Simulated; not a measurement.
# BeSe (model cell, started as CsCl type): a soft mode frozen in, part 2 of 3

Wanted: the energy along a soft mode of BeSe (model cell, started as CsCl type) and the structure at the end.

DFT PBEsol, scalar-relativistic, plane waves, PAW; PAW set soft_1.

So far, highest frequency on the path or at a solved wavevector (cm⁻¹): step 2 (response at finite wavevector) 169. Also lowest frequency on the path (cm⁻¹): step 2 -295.

The structure was built from a prototype and need not be the compound's stable phase.

**5. Energy along the mode, all amplitudes (two of the runs are shown above)**

An imaginary frequency means negative curvature, so the energy should fall and then rise again as anharmonic terms take over.

Numbers from this step:

- depth at the lowest point sampled: 517.1 meV/atom
- largest atomic shift at that point: 0.6 Å

The energy from the parent by largest atomic shift:

```csv
largest atomic shift (Å),energy from the parent (meV/atom)
0.000,0
0.040,-9.68
0.080,-36.6
0.140,-99.9
0.220,-198
0.320,-313
0.450,-432
0.600,-517
```

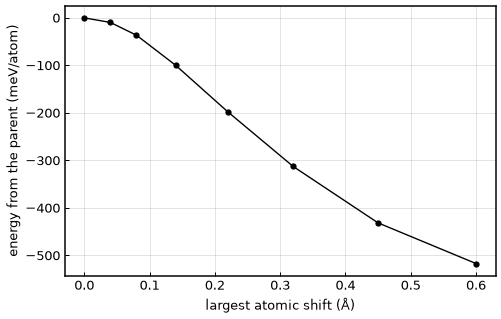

Energy from the parent, plotted against largest atomic shift.

Displacement at unit largest shift by atom:

| atom | x (Å) | y (Å) | z (Å) | size |
| --- | --- | --- | --- | --- |
| Be1 | 0.00 | 0.00 | 0.00 | 0.00 |
| Be2 | 0.00 | 0.00 | 0.00 | 0.00 |
| Se3 | -1.00 | 0.00 | 0.00 | 1.00 |
| Se4 | 1.00 | 0.00 | 0.00 | 1.00 |

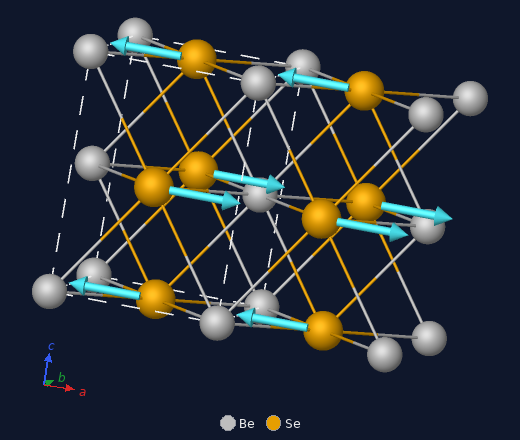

Displacement at unit largest shift as arrows, the longest 1 Å. 2×1×1 cells are drawn. Some periodic images of atoms are drawn too.

The lowest of the steps tried is the last one, at 0.6 Å, 517 meV/atom below the parent; the bottom of the well need not coincide with a step.

**6. Relaxing from the distorted cell**

Starting from the lowest point found, all atoms and the cell are let go, so that strain and other modes of the same symmetry can join in.

input.yaml reads:

```yaml
crystal:
  lattice:
    - [-3.0656535084, 0.0, 0.0]
    - [0.0, -3.0656535084, -3.0656535084]
    - [0.0, -3.0656535084, 3.0656535084]
  atoms:
    - { symbol: Be, position: [0.0, 0.5, 0.5] }
    - { symbol: Be, position: [0.0, 0.0, 0.0] }
    - { symbol: Se, position: [0.6957168344, 0.0, 0.5] }
    - { symbol: Se, position: [0.3042831656, 0.5, 0.0] }
kpoints:
  mp_grid: { grid: [14, 10, 10] }
hamiltonian:
  xc: pbesol
  pseudopotentials: { kind: paw, paw: { folder: soft_1 }, xc_functional: pbe }
scf:
  occupations: { method: methfessel_paxton, width: 0.2 }
output:
  forces: true
  stress: true
  eigenvalues: true
relax:
  adjacent_minimum: "off"
  f_tol: 0.002
  max_steps: 120
  cell: { stress_tol: 0.03 }
```

On the command line:

```sh
$ dft run input.yaml --threads 4 --pin off --max-ram 10240MiB --backend cpu --events-out ev --progress --plain --runs-dir out
```

Numbers of over 12 decimals in the logs are rounded to 6 here.

The program printed:

```text
[...]
Crystal: 4 atoms, lattice volume = 57.623 Å³
Basis set: ecut = 420 eV, 1139 PW (Γ), exchange–correlation on 48×60×60 points (8 copies of the dense FFT grid, shifted against one another)
Bands: 22, of which v1, the nominal top of the filled ones, is band 18 counted from 1 (17 counted from 0)
Symmetry: 16 space group operations
[...]
k-points: 168 of 1400
[...]
SCF iter   1: F=—  HF=-11029.417947 eV  |F-HF|=—  |Δ(HF+E_count)|=         —  Δρ=2.68e-2  dr2=2.68e-1  ethr=3.10e-3  ⟨swp⟩=6.5  Hψ=16414  notcnv=0
[...]
SCF iter   7: F=-11029.367212 eV  HF=-11029.367212 eV  |F-HF|=8.94e-9  |Δ(HF+E_count)|=   3.86e-8  S|Δr|=    0.00e0  Δρ=8.14e-6  dr2=3.88e-8  ethr=2.78e-10  ⟨swp⟩=5.3  Hψ=16954  notcnv=0
SCF 1 converged in 7 iterations: F = -11029.367212 eV  dr2 = 3.88e-8
[...]
relax step   1: F+E_penalty+E_count = -11029.36721188 eV  Δ(F+E_penalty+E_count) = +0.000e0 eV  max|allowed force component| = 6.693e-1 eV/Å  Δτ_max = 0.0000 Å  P = +2.591 GPa  Ω = 57.623 Å³  (7 SCF iters, dr2 threshold 1.00e-7 eV, accepted)
Crystal: 4 atoms, lattice volume = 59.524 Å³
Basis set: ecut = 420 eV, 1131 PW (Γ), exchange–correlation on 48×60×60 points (8 copies of the dense FFT grid, shifted against one another)
[...]
SCF iter   6: F=-11029.734476 eV  HF=-11029.734476 eV  |F-HF|=6.06e-8  |Δ(HF+E_count)|=   8.78e-7  S|Δr|=    0.00e0  Δρ=1.90e-5  dr2=1.85e-7  ethr=1.11e-9  ⟨swp⟩=4.7  Hψ=19011  notcnv=0
SCF 2 converged in 6 iterations: F = -11029.734476 eV  dr2 = 1.85e-7
relax step   2: F+E_penalty+E_count = -11029.73447602 eV  Δ(F+E_penalty+E_count) = -3.673e-1 eV  max|allowed force component| = 2.541e-1 eV/Å  Δτ_max = 0.0645 Å  P = +1.598 GPa  Ω = 59.524 Å³  energy of the carried Pulay correction = -2.168e-4 eV  (6 SCF iters, dr2 threshold 4.00e-7 eV, accepted)
Crystal: 4 atoms, lattice volume = 59.852 Å³
Basis set: ecut = 420 eV, 1143 PW (Γ), exchange–correlation on 48×60×60 points (8 copies of the dense FFT grid, shifted against one another)
[...]
SCF iter   6: F=-11030.073716 eV  HF=-11030.073716 eV  |F-HF|=4.62e-8  |Δ(HF+E_count)|=   1.26e-6  S|Δr|=    0.00e0  Δρ=1.76e-5  dr2=1.97e-7  ethr=1.11e-9  ⟨swp⟩=5.0  Hψ=22477  notcnv=0
SCF 3 converged in 6 iterations: F = -11030.073716 eV  dr2 = 1.97e-7
relax step   3: F+E_penalty+E_count = -11030.07371581 eV  Δ(F+E_penalty+E_count) = -3.392e-1 eV  max|allowed force component| = 1.026e-1 eV/Å  Δτ_max = 0.0002 Å  P = +2.356 GPa  Ω = 59.852 Å³  energy of the carried Pulay correction = -2.535e-4 eV  (6 SCF iters, dr2 threshold 4.00e-7 eV, accepted)
[... from here on, the SCF cycles and remarks between the steps are left out ...]
relax step   4: F+E_penalty+E_count = -11030.35130840 eV  Δ(F+E_penalty+E_count) = -2.776e-1 eV  max|allowed force component| = 3.451e-3 eV/Å  Δτ_max = 0.0013 Å  P = +2.098 GPa  Ω = 60.636 Å³  energy of the carried Pulay correction = -3.405e-4 eV  (6 SCF iters, dr2 threshold 4.00e-7 eV, accepted)
relax step   5: F+E_penalty+E_count = -11030.60803509 eV  Δ(F+E_penalty+E_count) = -2.567e-1 eV  max|allowed force component| = 2.874e-2 eV/Å  Δτ_max = 0.0148 Å  P = +1.878 GPa  Ω = 61.015 Å³  energy of the carried Pulay correction = -3.821e-4 eV  (6 SCF iters, dr2 threshold 4.00e-7 eV, accepted)
relax step   6: F+E_penalty+E_count = -11030.81264808 eV  Δ(F+E_penalty+E_count) = -2.046e-1 eV  max|allowed force component| = 5.853e-2 eV/Å  Δτ_max = 0.0009 Å  P = +1.962 GPa  Ω = 61.237 Å³  energy of the carried Pulay correction = -4.063e-4 eV  (6 SCF iters, dr2 threshold 4.00e-7 eV, accepted)
relax step   7: F+E_penalty+E_count = -11030.96640132 eV  Δ(F+E_penalty+E_count) = -1.538e-1 eV  max|allowed force component| = 2.453e-4 eV/Å  Δτ_max = 0.0132 Å  P = +1.149 GPa  Ω = 62.221 Å³  energy of the carried Pulay correction = -5.128e-4 eV  (5 SCF iters, dr2 threshold 4.00e-7 eV, accepted)
relax step   8: F+E_penalty+E_count = -11031.08380465 eV  Δ(F+E_penalty+E_count) = -1.174e-1 eV  max|allowed force component| = 2.530e-1 eV/Å  Δτ_max = 0.0151 Å  P = +1.361 GPa  Ω = 61.592 Å³  energy of the carried Pulay correction = -4.450e-4 eV  (6 SCF iters, dr2 threshold 4.00e-7 eV, accepted)
relax step   9: F+E_penalty+E_count = -11031.15899619 eV  Δ(F+E_penalty+E_count) = -7.519e-2 eV  max|allowed force component| = 9.821e-2 eV/Å  Δτ_max = 0.0165 Å  P = +1.238 GPa  Ω = 61.821 Å³  energy of the carried Pulay correction = -4.697e-4 eV  (5 SCF iters, dr2 threshold 4.00e-7 eV, accepted)
relax step  10: F+E_penalty+E_count = -11031.18077962 eV  Δ(F+E_penalty+E_count) = -2.178e-2 eV  max|allowed force component| = 1.972e-2 eV/Å  Δτ_max = 0.0173 Å  P = -0.540 GPa  Ω = 63.017 Å³  energy of the carried Pulay correction = -5.976e-4 eV  (5 SCF iters, dr2 threshold 4.00e-7 eV, accepted)
relax step  11: F+E_penalty+E_count = -11031.18145123 eV  Δ(F+E_penalty+E_count) = -6.716e-4 eV  max|allowed force component| = 4.622e-4 eV/Å  Δτ_max = 0.0016 Å  P = +0.032 GPa  Ω = 62.640 Å³  energy of the carried Pulay correction = -5.576e-4 eV  (4 SCF iters, dr2 threshold 4.00e-7 eV, accepted)
relax step  12: F+E_penalty+E_count = -11031.18145113 eV  Δ(F+E_penalty+E_count) = +9.835e-8 eV  max|allowed force component| = 8.993e-5 eV/Å  Δτ_max = 0.0002 Å  P = -0.001 GPa  Ω = 62.664 Å³  energy of the carried Pulay correction = -5.602e-4 eV  (4 SCF iters, dr2 threshold 3.33e-9 eV, accepted)
relax step  13: F+E_penalty+E_count = -11031.42438236 eV  Δ(F+E_penalty+E_count) = -2.429e-1 eV  max|allowed force component| = 4.786e-3 eV/Å  Δτ_max = 0.0000 Å  P = +3.303 GPa  Ω = 62.664 Å³  stress off target by 9.03e0 GPa  SCF on the basis re-selected at this cell (its energy is not comparable with the rows above)  (9 SCF iters)
relax step  14: F+E_penalty+E_count = -11031.53529867 eV  Δ(F+E_penalty+E_count) = -1.109e-1 eV  max|allowed force component| = 1.156e-2 eV/Å  Δτ_max = 0.0117 Å  P = +2.854 GPa  Ω = 63.534 Å³  energy of the carried Pulay correction = -1.071e-4 eV  (5 SCF iters, dr2 threshold 4.00e-7 eV, accepted)
relax step  15: F+E_penalty+E_count = -11031.62847378 eV  Δ(F+E_penalty+E_count) = -9.318e-2 eV  max|allowed force component| = 1.017e-2 eV/Å  Δτ_max = 0.0146 Å  P = +2.081 GPa  Ω = 64.802 Å³  energy of the carried Pulay correction = -2.502e-4 eV  (5 SCF iters, dr2 threshold 4.00e-7 eV, accepted)
relax step  16: F+E_penalty+E_count = -11031.70348606 eV  Δ(F+E_penalty+E_count) = -7.501e-2 eV  max|allowed force component| = 2.159e-2 eV/Å  Δτ_max = 0.0134 Å  P = +1.596 GPa  Ω = 65.879 Å³  energy of the carried Pulay correction = -3.736e-4 eV  (5 SCF iters, dr2 threshold 4.00e-7 eV, accepted)
relax step  17: F+E_penalty+E_count = -11031.76213260 eV  Δ(F+E_penalty+E_count) = -5.865e-2 eV  max|allowed force component| = 4.194e-3 eV/Å  Δτ_max = 0.0163 Å  P = +1.255 GPa  Ω = 67.078 Å³  energy of the carried Pulay correction = -5.071e-4 eV  (5 SCF iters, dr2 threshold 4.00e-7 eV, accepted)
relax step  18: F+E_penalty+E_count = -11031.80296184 eV  Δ(F+E_penalty+E_count) = -4.083e-2 eV  max|allowed force component| = 5.193e-2 eV/Å  Δτ_max = 0.0134 Å  P = +0.680 GPa  Ω = 68.391 Å³  energy of the carried Pulay correction = -6.488e-4 eV  (5 SCF iters, dr2 threshold 4.00e-7 eV, accepted)
relax step  19: F+E_penalty+E_count = -11031.82244135 eV  Δ(F+E_penalty+E_count) = -1.948e-2 eV  max|allowed force component| = 1.977e-1 eV/Å  Δτ_max = 0.0302 Å  P = +0.633 GPa  Ω = 70.490 Å³  energy of the carried Pulay correction = -8.552e-4 eV  (5 SCF iters, dr2 threshold 4.00e-7 eV, accepted)
relax step  20: F+E_penalty+E_count = -11031.83638653 eV  Δ(F+E_penalty+E_count) = -1.395e-2 eV  max|allowed force component| = 7.082e-3 eV/Å  Δτ_max = 0.0062 Å  P = +0.035 GPa  Ω = 71.473 Å³  energy of the carried Pulay correction = -9.642e-4 eV  (5 SCF iters, dr2 threshold 4.00e-7 eV, accepted)
relax step  21: F+E_penalty+E_count = -11031.83649063 eV  Δ(F+E_penalty+E_count) = -1.041e-4 eV  max|allowed force component| = 1.327e-3 eV/Å  Δτ_max = 0.0029 Å  P = -0.036 GPa  Ω = 71.748 Å³  energy of the carried Pulay correction = -9.924e-4 eV  (4 SCF iters, dr2 threshold 9.35e-8 eV, accepted)
relax step  22: F+E_penalty+E_count = -11031.83652970 eV  Δ(F+E_penalty+E_count) = -3.908e-5 eV  max|allowed force component| = 5.380e-4 eV/Å  Δτ_max = 0.0011 Å  P = +0.005 GPa  Ω = 71.632 Å³  energy of the carried Pulay correction = -9.811e-4 eV  (5 SCF iters, dr2 threshold 1.65e-8 eV, accepted)
relax step  23: F+E_penalty+E_count = -11031.85822028 eV  Δ(F+E_penalty+E_count) = -2.169e-2 eV  max|allowed force component| = 1.404e-4 eV/Å  Δτ_max = 0.0000 Å  P = +0.417 GPa  Ω = 71.632 Å³  stress off target by 1.09e0 GPa  SCF on the basis re-selected at this cell (its energy is not comparable with the rows above)  (9 SCF iters)
relax step  24: F+E_penalty+E_count = -11031.86722362 eV  Δ(F+E_penalty+E_count) = -9.003e-3 eV  max|allowed force component| = 6.097e-3 eV/Å  Δτ_max = 0.0163 Å  P = +0.279 GPa  Ω = 73.195 Å³  energy of the carried Pulay correction = -1.532e-4 eV  (5 SCF iters, dr2 threshold 4.00e-7 eV, accepted)
relax step  25: F+E_penalty+E_count = -11031.87164430 eV  Δ(F+E_penalty+E_count) = -4.421e-3 eV  max|allowed force component| = 7.154e-3 eV/Å  Δτ_max = 0.0174 Å  P = +0.136 GPa  Ω = 74.994 Å³  energy of the carried Pulay correction = -3.560e-4 eV  (6 SCF iters, dr2 threshold 4.00e-7 eV, accepted)
relax step  26: F+E_penalty+E_count = -11031.87239165 eV  Δ(F+E_penalty+E_count) = -7.473e-4 eV  max|allowed force component| = 7.569e-3 eV/Å  Δτ_max = 0.0095 Å  P = +0.060 GPa  Ω = 76.029 Å³  energy of the carried Pulay correction = -4.869e-4 eV  (6 SCF iters, dr2 threshold 1.58e-7 eV, accepted)
relax step  27: F+E_penalty+E_count = -11031.87243816 eV  Δ(F+E_penalty+E_count) = -4.652e-5 eV  max|allowed force component| = 1.868e-3 eV/Å  Δτ_max = 0.0035 Å  P = +0.008 GPa  Ω = 76.457 Å³  energy of the carried Pulay correction = -5.444e-4 eV  (6 SCF iters, dr2 threshold 2.75e-8 eV, accepted)
relax step  28: F+E_penalty+E_count = -11031.87242339 eV  Δ(F+E_penalty+E_count) = +1.477e-5 eV  max|allowed force component| = 2.669e-3 eV/Å  Δτ_max = 0.0012 Å  P = -0.001 GPa  Ω = 76.587 Å³  energy of the carried Pulay correction = -5.620e-4 eV  (7 SCF iters, accepted)
relax step  29: F+E_penalty+E_count = -11031.87242732 eV  Δ(F+E_penalty+E_count) = -3.935e-6 eV  max|allowed force component| = 8.549e-5 eV/Å  Δτ_max = 0.0002 Å  P = -0.000 GPa  Ω = 76.568 Å³  energy of the carried Pulay correction = -5.595e-4 eV  (5 SCF iters, dr2 threshold 4.45e-10 eV, accepted)
[...]
SCF iter   9: F=-11031.873136 eV  HF=-11031.873136 eV  |F-HF|=0.00e0  |Δ(HF+E_count)|=  1.09e-11  S|Δr|=    0.00e0  Δρ=1.61e-8  dr2=7.07e-13  ethr=1.00e-12  ⟨swp⟩=5.5  Hψ=14950  notcnv=0
[...]
SCF 30 converged in 9 iterations: F = -11031.873136 eV  dr2 = 7.07e-13
relax step  30: F+E_penalty+E_count = -11031.87313641 eV  Δ(F+E_penalty+E_count) = -7.091e-4 eV  max|allowed force component| = 3.085e-4 eV/Å  Δτ_max = 0.0000 Å  P = +0.001 GPa  Ω = 76.568 Å³  stress off target by 1.36e-2 GPa  SCF on the basis re-selected at this cell (its energy is not comparable with the rows above)  (9 SCF iters)
[...]
SCF converged after 9 iterations
[...]
Free energy (F): -11031.873136 eV
[...]
Internal energy: -11031.873136 eV  (E = F + TS)
E sigma→0 (E₀):  -11031.873136 eV
Fermi energy:    6.492256 eV
Step filling:    the computed levels leave a gap of 2.6742 eV = 13.4 smearing widths at the electron count; against every level under it full and every level over it empty, smearing changes F+E_penalty+E_count by +1.17e-20 meV and its σ→0 estimate by -2.56e-19 meV
[...]
--- Forces (eV/Å), atoms counted from 1 ---
  atom   1  Be    -0.00000000     0.00000000    -0.00000000
  atom   2  Be     0.00000000    -0.00000000     0.00000000
  atom   3  Se    -0.00030849    -0.00000000     0.00000000
  atom   4  Se     0.00030849     0.00000000    -0.00000000
  max |Σ_I F_I| component: 1.08e-18 eV/Å
--- Stress (GPa, compression-positive) ---
        0.013565      -0.000000      -0.000000
       -0.000000      -0.005084      -0.000000
       -0.000000      -0.000000      -0.005084
  P = ⅓ Tr σ = 0.0011 GPa (0.011 kbar)
--- Band table (eV; the first three rows and the last of 168) ---
  k-point 0: bands = [... 14 lower, 2.3308, 4.7809, 5.1459, 5.1459, 7.8201, 9.1049, 9.2995, 9.8526]
  k-point 1: bands = [... 14 lower, 2.4138, 4.5499, 4.7901, 5.1301, 8.1308, 9.4488, 9.5720, 10.3275]
  k-point 2: bands = [... 14 lower, 2.6571, 3.4541, 4.5940, 5.0591, 8.6016, 9.8692, 10.5951, 11.3388]
  k-point 167: bands = [... 14 lower, 1.8213, 1.8213, 2.1710, 2.1710, 9.6417, 9.6417, 11.6711, 11.6711]
--- Relaxed structure (27 steps of the walk, 27 accepted, 3 SCFs on fresh bases) ---
  F+E_penalty+E_count = -11031.87313641 eV   max|allowed force component| = 3.085e-4 eV/Å   (the final SCF, on the basis selected at the relaxed cell)
  cell:  # Å, volume = 76.5676 Å³
    - [-5.907761, 0, 0]
    - [0, -2.545635, -2.545635]
    - [0, -2.545635, 2.545635]
  atoms:
    - { symbol: Be, position: [-1.6401030191848691e-18, 0.5, 0.5] }
    - { symbol: Be, position: [-1.6401030191848691e-18, 0, 0] }
    - { symbol: Se, position: [0.771736, 0.0, 0.5] }
    - { symbol: Se, position: [0.228264, 0.5, 0.0] }
```

The job ended after 82 s (4 threads of Intel Xeon Platinum 8488C (Sapphire Rapids), shared host; peak memory 0.6 GiB).

The steps of the relaxation (22 of 30):

```
step  energy less that of the first step (eV)  largest force component (eV/Å)  pressure (GPa)  volume (Å³)
   1                                   0.0000                          0.6693            2.59        57.62
   2                                  -0.3673                          0.2541            1.60        59.52
   4                                  -0.9841                          0.0035            2.10        60.64
   5                                  -1.2408                          0.0287            1.88        61.01
   7                                  -1.5992                          0.0002            1.15        62.22
   8                                  -1.7166                          0.2530            1.36        61.59
   9                                  -1.7918                          0.0982            1.24        61.82
  11                                  -1.8142                          0.0005            0.03        62.64
  12                                  -1.8142                          0.0001            0.00        62.66
 13*                                  -2.0572                          0.0048            3.30        62.66
  15                                  -2.2613                          0.0102            2.08        64.80
  16                                  -2.3363                          0.0216            1.60        65.88
  18                                  -2.4358                          0.0519            0.68        68.39
  19                                  -2.4552                          0.1977            0.63        70.49
  20                                  -2.4692                          0.0071            0.03        71.47
  22                                  -2.4693                          0.0005            0.01        71.63
 23*                                  -2.4910                          0.0001            0.42        71.63
  24                                  -2.5000                          0.0061            0.28        73.20
  26                                  -2.5052                          0.0076            0.06        76.03
  27                                  -2.5052                          0.0019            0.01        76.46
  29                                  -2.5052                          0.0001            0.00        76.57
 30*                                  -2.5059                          0.0003            0.00        76.57
```

Relaxation steps marked * repeat the geometry before them on a plane-wave basis chosen anew for their cell, so energy and pressure can jump there. Other such steps can lie between the rows shown.

The run keeps the 16 symmetry operations that it works with, so distortions that break them were not tested.

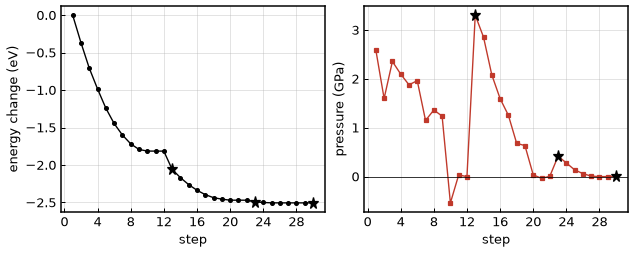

Energy and pressure along the relaxation. Stars mark steps on a basis chosen anew.

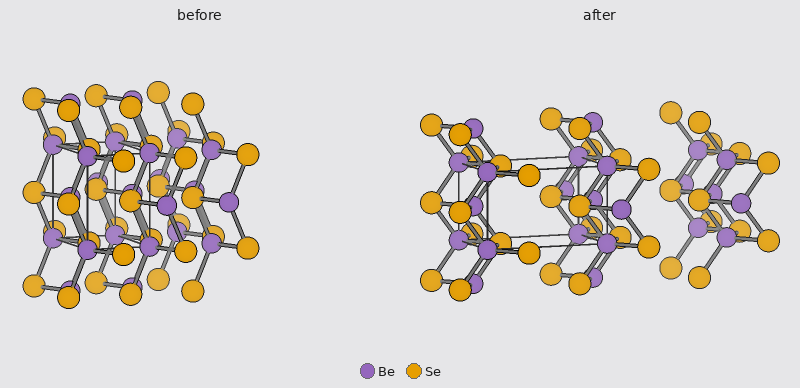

The structure before and after the relaxation, drawn at the same scale.

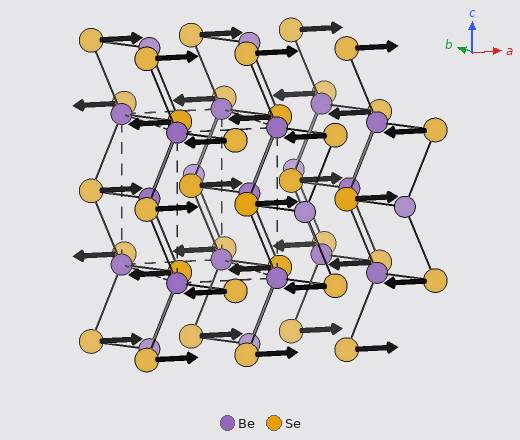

Displacements in the relaxation, exaggerated, measured against the changing cell; the longest in the cell stands for 0.45 Å. 2×1×1 cells are drawn. Some periodic images of atoms are drawn too.

```
     cell as run  before  after   change
           a (Å)   3.066  5.908  +92.7 %
           b (Å)   4.335  3.600  -17.0 %
           c (Å)   4.335  3.600  -17.0 %
volume (Å³/atom)   14.41  19.14  +32.9 %
```

The atoms that moved most (Å, as changes of fractional coordinates times the final cell):

| atom | dx | dy | dz | length |
| --- | --- | --- | --- | --- |
| Se3 | -0.449 | 0.000 | 0.000 | 0.449 |
| Se4 | 0.449 | 0.000 | 0.000 | 0.449 |

Final coordinates:

```cif
data_structure
_symmetry_space_group_name_H-M 'P 1'
_symmetry_Int_Tables_number 1
_cell_length_a 5.9078
_cell_length_b 3.6001
_cell_length_c 3.6001
_cell_angle_alpha 90.000
_cell_angle_beta 90.000
_cell_angle_gamma 90.000
_cell_volume 76.57
loop_
_atom_site_label
_atom_site_type_symbol
_atom_site_fract_x
_atom_site_fract_y
_atom_site_fract_z
_atom_site_occupancy
Be1 Be 0.00000 0.50000 0.50000 1
Be2 Be 0.00000 0.00000 0.00000 1
Se3 Se 0.77174 0.00000 0.50000 1
Se4 Se 0.22826 0.50000 0.00000 1
```

This step gave:

| Item | Value |
| --- | --- |
| pressure | 0.001133 GPa |
| gap on the k-mesh | 2.674 eV |
| volume per atom | 19.14 Å³ |

The distorted start has space group P4/nmm; the relaxation ends in P4/nmm.

(Continued in part 3 of 3.)

[Logs are printed without paths, hosts, clocks, repeated set-up lines and the standing remarks that a program may print on its own settings, such as how far it seeks lower states.]

[Hosts, paths, dates, database ids (printed as entryN), source tags and the programs' standing remarks are cut or masked in the printed files.]
